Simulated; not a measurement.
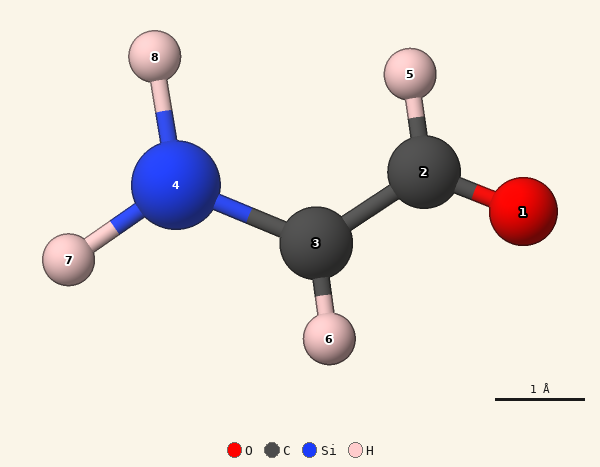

*The starting structure (ball-and-stick view, seen on its broad side; atoms are numbered from 1 in the order of the input).*

Bond lengths as drawn: C–C 1.46 Å, C–H 1.10 to 1.12 Å, C–O 1.21 Å, C–Si 1.73 Å and H–Si 1.48 Å.

**Nudged elastic band of C2H4OSi**

The run: nudged elastic band of C2H4OSi. Method and program: RKS B3LYP/def2-SVP.

It belongs to a series of runs on one base structure; here: band between the two ends. Figures and captions count atoms from 1; the log counts them from 0 in places.

### The input
```yaml
crystal:
  periodic: [false, false, false]
  atoms:
    - { symbol: O, position_ang: [1.755293, 1.787688, -0.425169] }
    - { symbol: C, position_ang: [0.765792, 1.087766, -0.503893] }
    - { symbol: C, position_ang: [0.456549, -0.024303, 0.394259] }
    - { symbol: Si, position_ang: [-0.958938, -1.005462, 0.262415] }
    - { symbol: H, position_ang: [0.006123, 1.273486, -1.310972] }
    - { symbol: H, position_ang: [1.194025, -0.210712, 1.183573] }
    - { symbol: H, position_ang: [-1.241089, -2.123666, 1.189964] }
    - { symbol: H, position_ang: [-1.977746, -0.784796, -0.790176] }
basis:
  gaussian: { orbitals: def2-SVP }
hamiltonian:
  xc: b3lyp
neb:
  order_check: false
  images: 5
  f_tol: 0.03
  max_iterations: 48
  final_atoms:
    - { symbol: O, position_ang: [1.93544131, 1.16436547, -0.06921122] }
    - { symbol: C, position_ang: [0.59572735, 1.13934831, -0.25375665] }
    - { symbol: C, position_ang: [-0.21447888, 0.10841043, -0.05963247] }
    - { symbol: Si, position_ang: [-1.25841064, -1.1889399, 0.1739984] }
    - { symbol: H, position_ang: [0.23960328, 2.11965033, -0.60061395] }
    - { symbol: H, position_ang: [2.21060526, 0.28442438, 0.234752] }
    - { symbol: H, position_ang: [-1.9317888, -1.45881463, 1.46738223] }
    - { symbol: H, position_ang: [-1.57668987, -2.1684434, -0.89291733] }
  initial_path:
    images:
      - { positions_ang: [[1.755293, 1.787688, -0.425169], [0.765792, 1.087766, -0.503893], [0.456549, -0.024303, 0.394259], [-0.958938, -1.005462, 0.262415], [0.006123, 1.273486, -1.310972], [1.194025, -0.210712, 1.183573], [-1.241089, -2.123666, 1.189964], [-1.977746, -0.784796, -0.790176]] }
      - { positions_ang: [[1.76826095, 1.73117029, -0.35653826], [0.77229448, 1.04336512, -0.45291203], [0.43934574, -0.06562637, 0.42242611], [-0.99853152, -1.03439832, 0.26016189], [0.02670881, 1.24375043, -1.2636859], [1.3171024, 0.04242041, 1.02276949], [-1.31891519, -2.15434103, 1.15809112], [-2.00625666, -0.80633953, -0.79031142]] }
      - { positions_ang: [[1.7812289, 1.67465257, -0.28790753], [0.77879695, 0.99896424, -0.40193107], [0.42214248, -0.10694974, 0.45059321], [-1.03812504, -1.06333464, 0.25790879], [0.04729461, 1.21401487, -1.21639979], [1.4401798, 0.29555283, 0.86196598], [-1.39674139, -2.18501606, 1.12621824], [-2.03476732, -0.82788305, -0.79044684]] }
      - { positions_ang: [[1.79419684, 1.61813486, -0.21927679], [0.78529943, 0.95456336, -0.3509501], [0.40493923, -0.14827312, 0.47876032], [-1.07771857, -1.09227097, 0.25565568], [0.06788042, 1.1842793, -1.16911369], [1.56325721, 0.54868524, 0.70116248], [-1.47456758, -2.21569109, 1.09434536], [-2.06327797, -0.84942658, -0.79058226]] }
      - { positions_ang: [[1.84127833, 1.4668784, -0.16925494], [0.72210874, 1.01615835, -0.31855228], [0.19846652, -0.06271193, 0.29929606], [-1.13794926, -1.12449394, 0.22843659], [0.12512138, 1.49606964, -0.97961378], [1.77903989, 0.46059829, 0.54569232], [-1.62697466, -1.96339894, 1.21869099], [-1.90108194, -1.28909885, -0.82469395]] }
      - { positions_ang: [[1.88835982, 1.31562193, -0.11923308], [0.65891804, 1.07775333, -0.28615447], [-0.00800618, 0.02284925, 0.11983179], [-1.19817995, -1.15671692, 0.20121749], [0.18236233, 1.80785999, -0.79011386], [1.99482257, 0.37251133, 0.39022216], [-1.77938173, -1.71110678, 1.34303661], [-1.7388859, -1.72877113, -0.85880564]] }
      - { positions_ang: [[1.93544131, 1.16436547, -0.06921122], [0.59572735, 1.13934831, -0.25375665], [-0.21447888, 0.10841043, -0.05963247], [-1.25841064, -1.1889399, 0.1739984], [0.23960328, 2.11965033, -0.60061395], [2.21060526, 0.28442438, 0.234752], [-1.9317888, -1.45881463, 1.46738223], [-1.57668987, -2.1684434, -0.89291733]] }
```

Run as:
```bash
dft run input.yaml --threads 1 --pin off --max-ram 2048MiB --backend cpu --events-out ev --progress --plain --runs-dir out
```

### The program's output
```
Engine: dft, x86_64-unknown-linux-gnu
Functional definition: B3LYP
  parameter a0 = 0.2
  parameter ax = 0.72
  parameter ac = 0.81
  exchange = (1 - a0 - ax)*slater_x + ax*b88_x + a0*exact_x
  correlation = (1 - ac)*vwn_rpa_c + ac*lyp_c
866 factors; integrals over basis functions are off by at most 3.3e-4 eV
mean field evaluation 1: about -12047.8992 eV, gradient 5.9e1 eV
mean field evaluation 2: about -11938.6256 eV, gradient 1.6e2 eV
mean field evaluation 4: about -12056.3523 eV, gradient 1.2e1 eV
mean field evaluation 8: about -12056.9151 eV, gradient 3.3e-1 eV
mean field evaluation 16: about -12056.9341 eV, gradient 1.0e-5 eV
mean field -12056.93413417 eV, -443.0841569472 hartree, gradient 1.0e-5 eV, S^2 0.000000; 0 other end points of the search recorded, 0 dependent functions left out
the calculation of the forces begins
reference -12056.93434739 eV, -443.0841647830 hartree; 19, 19 occupied and 61, 61 virtual orbitals, 866 factors
868 factors; integrals over basis functions are off by at most 1.1e-3 eV
mean field evaluation 32: about -12056.0865 eV, gradient 8.0e-6 eV
mean field -12056.08651373 eV, -443.0530074706 hartree, gradient 8.4e-6 eV, S^2 0.000000; 0 other end points of the search recorded, 0 dependent functions left out
[... from here on the field's lines of each further geometry are left out, up to the last ...]
NEB iter   1: max|band force component| = 5.780e0 eV/Å  barrier→ = 4.0194 eV  barrier← = 3.1718 eV  Δτ_max = 0.1935 Å  (189 SCF iters)
NEB iter   2: max|band force component| = 3.324e0 eV/Å  barrier→ = 2.7468 eV  barrier← = 1.8992 eV  Δτ_max = 0.1982 Å  (156 SCF iters)
NEB iter   3: max|band force component| = 2.407e0 eV/Å  barrier→ = 2.3035 eV  barrier← = 1.4558 eV  Δτ_max = 0.1961 Å  (161 SCF iters)
NEB iter   4: max|band force component| = 2.405e0 eV/Å  barrier→ = 2.5634 eV  barrier← = 1.7158 eV  Δτ_max = 0.1005 Å  (157 SCF iters)
NEB iter   5: max|band force component| = 1.913e0 eV/Å  barrier→ = 2.7997 eV  barrier← = 1.9520 eV  Δτ_max = 0.0987 Å  (154 SCF iters)
NEB iter   6: max|band force component| = 2.127e0 eV/Å  barrier→ = 2.5709 eV  barrier← = 1.7232 eV  Δτ_max = 0.0489 Å  (150 SCF iters)
NEB iter   7: max|band force component| = 9.802e-1 eV/Å  barrier→ = 2.4147 eV  barrier← = 1.5671 eV  Δτ_max = 0.0952 Å  (145 SCF iters)
NEB iter   8: max|band force component| = 1.001e0 eV/Å  barrier→ = 2.2433 eV  barrier← = 1.3956 eV  Δτ_max = 0.0847 Å  (149 SCF iters)
NEB iter   9: max|band force component| = 9.905e-1 eV/Å  barrier→ = 2.0278 eV  barrier← = 1.1802 eV  CI = image 3  Δτ_max = 0.0986 Å  (144 SCF iters)
NEB iter  10: max|band force component| = 1.559e0 eV/Å  barrier→ = 2.2836 eV  barrier← = 1.4360 eV  CI = image 3  Δτ_max = 0.1785 Å  (146 SCF iters)
NEB iter  11: max|band force component| = 3.236e0 eV/Å  barrier→ = 3.0647 eV  barrier← = 2.2171 eV  CI = image 3  Δτ_max = 0.0978 Å  (155 SCF iters)
NEB iter  12: max|band force component| = 3.130e0 eV/Å  barrier→ = 3.0118 eV  barrier← = 2.1642 eV  CI = image 3  Δτ_max = 0.2000 Å  (153 SCF iters)
NEB iter  13: max|band force component| = 9.431e-1 eV/Å  barrier→ = 2.6119 eV  barrier← = 1.7642 eV  CI = image 3  Δτ_max = 0.0472 Å  (152 SCF iters)
NEB iter  14: max|band force component| = 3.750e-1 eV/Å  barrier→ = 2.6071 eV  barrier← = 1.7595 eV  CI = image 3  Δτ_max = 0.0289 Å  (144 SCF iters)
NEB iter  15: max|band force component| = 2.917e-1 eV/Å  barrier→ = 2.6006 eV  barrier← = 1.7530 eV  CI = image 3  Δτ_max = 0.0195 Å  (136 SCF iters)
NEB iter  16: max|band force component| = 6.153e-2 eV/Å  barrier→ = 2.5975 eV  barrier← = 1.7499 eV  CI = image 3  Δτ_max = 0.0087 Å  (142 SCF iters)
NEB iter  17: max|band force component| = 4.375e-2 eV/Å  barrier→ = 2.5968 eV  barrier← = 1.7492 eV  CI = image 3  Δτ_max = 0.0129 Å  (123 SCF iters)
NEB iter  18: max|band force component| = 5.639e-2 eV/Å  barrier→ = 2.5963 eV  barrier← = 1.7487 eV  CI = image 3  Δτ_max = 0.0065 Å  (132 SCF iters)
NEB iter  19: max|band force component| = 7.266e-2 eV/Å  barrier→ = 2.5962 eV  barrier← = 1.7485 eV  CI = image 3  Δτ_max = 0.0032 Å  (127 SCF iters)
the calculation of the forces begins
reference -12055.92230797 eV, -443.0469730203 hartree; 19, 19 occupied and 61, 61 virtual orbitals, 868 factors
868 factors; integrals over basis functions are off by at most 9.0e-4 eV
mean field -12054.33803835 eV, -442.9887521855 hartree, gradient 1.8e-5 eV, S^2 0.000000; 1 other end points of the search recorded, 0 dependent functions left out
the calculation of the forces begins
reference -12054.33825731 eV, -442.9887602323 hartree; 19, 19 occupied and 61, 61 virtual orbitals, 868 factors
NEB iter  20: max|band force component| = 2.206e-2 eV/Å  barrier→ = 2.5961 eV  barrier← = 1.7485 eV  CI = image 3  Δτ_max = 0.0000 Å  (260 SCF iters)
```

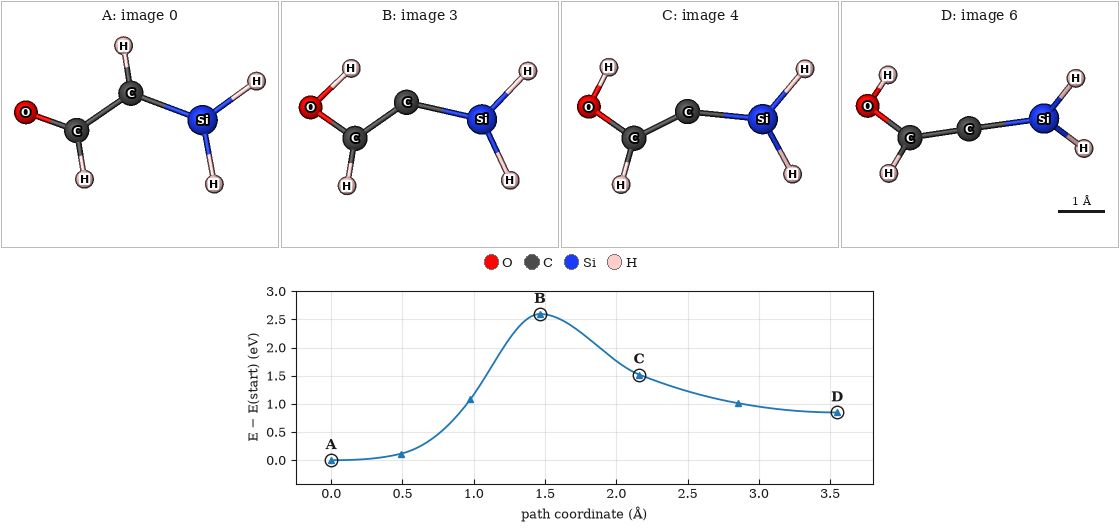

*Images of the last band (counted from 0; ball-and-stick, seen on its broad side) above the energy along the path; the line is a cubic interpolation that uses the forces.*

The highest image is number 3, 2.596 eV above the start and 1.748 eV above the end (the climbing image); the end lies 0.848 eV above the start. The path is 3.55 Å long. The band converged in 20 iterations.

```
Total energy: -12054.33825731 eV, -442.9887602323 hartree
Atom 0 at     1.879896     1.310771    -0.123744 Å, force     0.017945     0.000320     0.005114 eV/Å
Atom 1 at     0.653106     1.057045    -0.403425 Å, force    -0.016773     0.003894    -0.006683 eV/Å
Atom 2 at     0.190698     0.018641     0.411815 Å, force    -0.020352    -0.014455    -0.017375 eV/Å
Atom 3 at    -1.115277    -1.084143     0.246973 Å, force     0.009121     0.009867     0.001218 eV/Å
Atom 4 at     0.156353     1.655744    -1.184657 Å, force     0.003707    -0.007324     0.006053 eV/Å
Atom 5 at     1.632263     0.406396     0.705756 Å, force     0.008024     0.008932     0.008190 eV/Å
Atom 6 at    -1.330903    -2.157705     1.245908 Å, force     0.003237    -0.002042     0.000592 eV/Å
Atom 7 at    -2.066128    -1.206746    -0.898624 Å, force    -0.004909     0.000808     0.002890 eV/Å
Dipole moment:    -0.495594    -0.187704    -0.193994 e Å
this run last wrote the band of iteration 20 to [file]
```

### The last band as extended XYZ (Å, eV, eV/Å)
```
8
Properties=species:S:1:pos:R:3:forces:R:3 image=0 energy=-12056.93413
O     1.7553    1.7877   -0.4252    0.0027   0.0010   0.0005
C     0.7658    1.0878   -0.5039   -0.0005  -0.0026   0.0030
C     0.4565   -0.0243    0.3943   -0.0006  -0.0001  -0.0008
Si   -0.9589   -1.0055    0.2624    0.0024   0.0013   0.0009
H     0.0061    1.2735   -1.3110   -0.0018  -0.0001  -0.0015
H     1.1940   -0.2107    1.1836   -0.0012   0.0011  -0.0015
H    -1.2411   -2.1237    1.1900   -0.0002   0.0000  -0.0007
H    -1.9777   -0.7848   -0.7902   -0.0007  -0.0005   0.0001
8
Properties=species:S:1:pos:R:3:forces:R:3 image=1 energy=-12056.81962
O     1.8781    1.6276   -0.3806   -0.0001   0.2640  -0.1798
C     0.7725    1.1338   -0.4976    0.0555   0.0388  -0.0626
C     0.3627    0.0194    0.3519    0.0972  -0.0171  -0.0592
Si   -0.9981   -1.0487    0.2640    0.0863   0.0443  -0.0156
H     0.0515    1.5462   -1.2475   -0.0897  -0.1415  -0.0497
H     1.1747   -0.1054    1.0788   -0.3034  -0.4063   0.3354
H    -1.2350   -2.1246    1.2573    0.1147   0.0369  -0.0138
H    -2.0065   -1.0482   -0.8262    0.0396   0.1809   0.0454
8
Properties=species:S:1:pos:R:3:forces:R:3 image=2 energy=-12055.85269
O     1.8863    1.4621   -0.2533    0.0640   1.0747  -0.9259
C     0.7249    1.1110   -0.4541    0.5139   0.4090  -0.3340
C     0.3018    0.0242    0.3976    0.8089   0.0190  -0.1122
Si   -1.0514   -1.0741    0.2694    0.4545   0.0702   0.1449
H     0.1176    1.6358   -1.2160   -0.2926  -0.0989  -0.1591
H     1.3625    0.1518    0.8664   -1.9197  -1.8858   1.1422
H    -1.3119   -2.1499    1.2561    0.1461   0.0172   0.0119
H    -2.0298   -1.1607   -0.8661    0.2248   0.3946   0.2321
8
Properties=species:S:1:pos:R:3:forces:R:3 image=3 energy=-12054.33804
O     1.8799    1.3108   -0.1237    0.0179   0.0003   0.0051
C     0.6531    1.0570   -0.4034   -0.0168   0.0039  -0.0067
C     0.1907    0.0186    0.4118   -0.0204  -0.0145  -0.0174
Si   -1.1153   -1.0841    0.2470    0.0091   0.0099   0.0012
H     0.1564    1.6557   -1.1847    0.0037  -0.0073   0.0061
H     1.6323    0.4064    0.7058    0.0080   0.0089   0.0082
H    -1.3309   -2.1577    1.2459    0.0032  -0.0020   0.0006
H    -2.0661   -1.2067   -0.8986   -0.0049   0.0008   0.0029
8
Properties=species:S:1:pos:R:3:forces:R:3 image=4 energy=-12055.41260
O     1.9189    1.1830   -0.1439    0.0547  -0.1974  -0.0367
C     0.5962    1.0541   -0.3277   -0.1197   0.0097   0.1481
C    -0.0545    0.0882    0.3335   -0.3837   0.0826  -0.1379
Si   -1.2225   -1.1200    0.2432   -0.1589  -0.0585  -0.0142
H     0.1816    1.7876   -1.0350    0.0116   0.2551   0.2899
H     2.0291    0.5251    0.5771    0.6641   0.1801  -0.2289
H    -1.5030   -2.0494    1.3580   -0.2413   0.1309   0.1437
H    -1.9459   -1.4687   -1.0052    0.1733  -0.4025  -0.1639
8
Properties=species:S:1:pos:R:3:forces:R:3 image=5 energy=-12055.92208
O     1.9395    1.1676   -0.1494    0.0062  -0.0037  -0.0145
C     0.5981    1.0950   -0.2885   -0.0100   0.0365   0.0419
C    -0.1730    0.1105    0.1563   -0.0729   0.0030  -0.1205
Si   -1.2657   -1.1641    0.2196   -0.0229  -0.0387  -0.0194
H     0.2125    1.9667   -0.8346   -0.0070   0.1592   0.1876
H     2.1925    0.4399    0.4417    0.1282  -0.0702  -0.1265
H    -1.7626   -1.7822    1.4691   -0.1434   0.1428   0.0552
H    -1.7414   -1.8333   -1.0142    0.1217  -0.2288  -0.0037
8
Properties=species:S:1:pos:R:3:forces:R:3 image=6 energy=-12056.08651
O     1.9354    1.1644   -0.0692    0.0021   0.0009   0.0057
C     0.5957    1.1393   -0.2538   -0.0029  -0.0084  -0.0032
C    -0.2145    0.1084   -0.0596   -0.0192  -0.0162  -0.0001
Si   -1.2584   -1.1889    0.1740    0.0149   0.0166  -0.0005
H     0.2396    2.1197   -0.6006    0.0007  -0.0005  -0.0004
H     2.2106    0.2844    0.2348   -0.0013   0.0015   0.0000
H    -1.9318   -1.4588    1.4674    0.0055   0.0020   0.0004
H    -1.5767   -2.1684   -0.8929    0.0001   0.0040  -0.0018
```

### Summary

- outcome: converged
- highest image above the start: 2.596 eV
- highest image above the end: 1.748 eV
- hardware: 1 thread of Intel Xeon @ 2.50GHz (Skylake/Cascade Lake), 189 GiB of memory available, shared host
- wall time: 9.7 min
- peak memory: 0.16 GiB

### Notes

Whether the highest image is a saddle point, and of what order, was not checked.
